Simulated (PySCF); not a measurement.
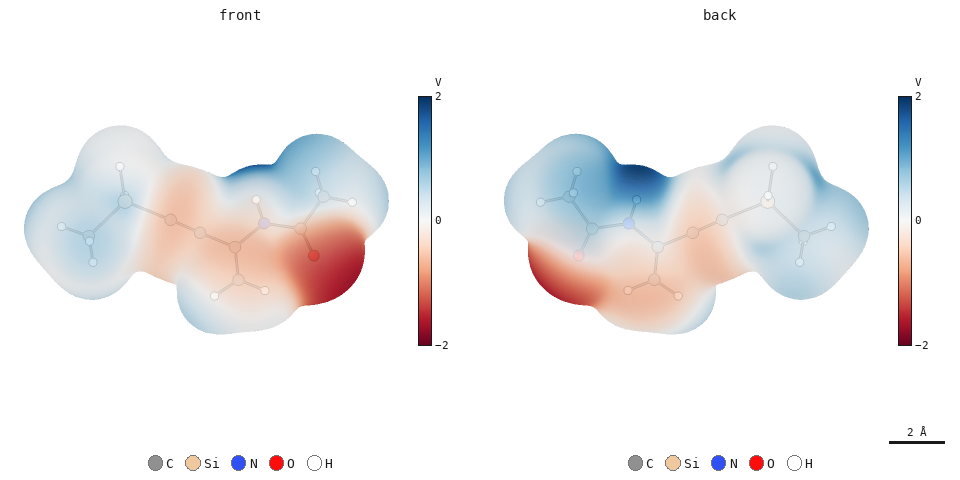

*C₇H₁₁NOSi. The electrostatic potential painted on the density surface at 0.001 e/bohr³, seen from the front and from behind; the colour scale runs from red (negative) to blue (positive).*

Geometry: GFN2-xTB.

Level of theory: PBE0/pcSseg-1, SCF density, gas phase, non-relativistic (PySCF 2.14.0).

```json
{"atom": "C", "x (Å)": "1.1182", "y (Å)": "-1.1772", "z (Å)": "-1.7532"}
{"atom": "C", "x (Å)": "0.8727", "y (Å)": "-0.4113", "z (Å)": "-0.6877"}
{"atom": "C", "x (Å)": "-0.4513", "y (Å)": "-0.1773", "z (Å)": "-0.2278"}
{"atom": "C", "x (Å)": "-1.5642", "y (Å)": "0.0441", "z (Å)": "0.1902"}
{"atom": "Si", "x (Å)": "-3.2906", "y (Å)": "0.3448", "z (Å)": "0.7843"}
{"atom": "C", "x (Å)": "-4.4834", "y (Å)": "-0.5898", "z (Å)": "-0.3552"}
{"atom": "N", "x (Å)": "1.8463", "y (Å)": "0.2393", "z (Å)": "0.0897"}
{"atom": "C", "x (Å)": "3.2007", "y (Å)": "0.2234", "z (Å)": "-0.0759"}
{"atom": "C", "x (Å)": "3.9150", "y (Å)": "1.0536", "z (Å)": "0.9731"}
{"atom": "O", "x (Å)": "3.7761", "y (Å)": "-0.3777", "z (Å)": "-0.9521"}
{"atom": "H", "x (Å)": "0.3032", "y (Å)": "-1.6336", "z (Å)": "-2.2854"}
{"atom": "H", "x (Å)": "2.1179", "y (Å)": "-1.3543", "z (Å)": "-2.1001"}
{"atom": "H", "x (Å)": "-3.3867", "y (Å)": "-0.1501", "z (Å)": "2.1642"}
{"atom": "H", "x (Å)": "-3.5409", "y (Å)": "1.7914", "z (Å)": "0.7327"}
{"atom": "H", "x (Å)": "-4.2831", "y (Å)": "-1.6576", "z (Å)": "-0.3450"}
{"atom": "H", "x (Å)": "-4.3951", "y (Å)": "-0.2490", "z (Å)": "-1.3830"}
{"atom": "H", "x (Å)": "-5.5150", "y (Å)": "-0.4443", "z (Å)": "-0.0465"}
{"atom": "H", "x (Å)": "1.4767", "y (Å)": "0.7782", "z (Å)": "0.8603"}
{"atom": "H", "x (Å)": "3.5895", "y (Å)": "2.0905", "z (Å)": "0.9184"}
{"atom": "H", "x (Å)": "4.9850", "y (Å)": "1.0049", "z (Å)": "0.7944"}
{"atom": "H", "x (Å)": "3.7000", "y (Å)": "0.6689", "z (Å)": "1.9680"}
```

Q: Which sites attract a positive test charge, and which a negative one?

A: A positive charge is drawn to the negative regions and a negative charge to the positive ones. The most negative region (about −1.6 V, or −37 kcal/mol for a unit charge) lies over O10, the most positive (about +1.8 V, or +42 kcal/mol for a unit charge) over H18. O10 is a likely acceptor of a hydrogen bond.

Q: How polar is the molecule by this calculation?

A: Its dipole moment is 3.31 D.

Cost: the PBE0/pcSseg-1 NMR shielding run behind this (21 atoms in its input) needed 63 s (wall time) on one thread of Arm Neoverse V2, with a peak memory of 1 GiB. The host was shared, so the time is rough.
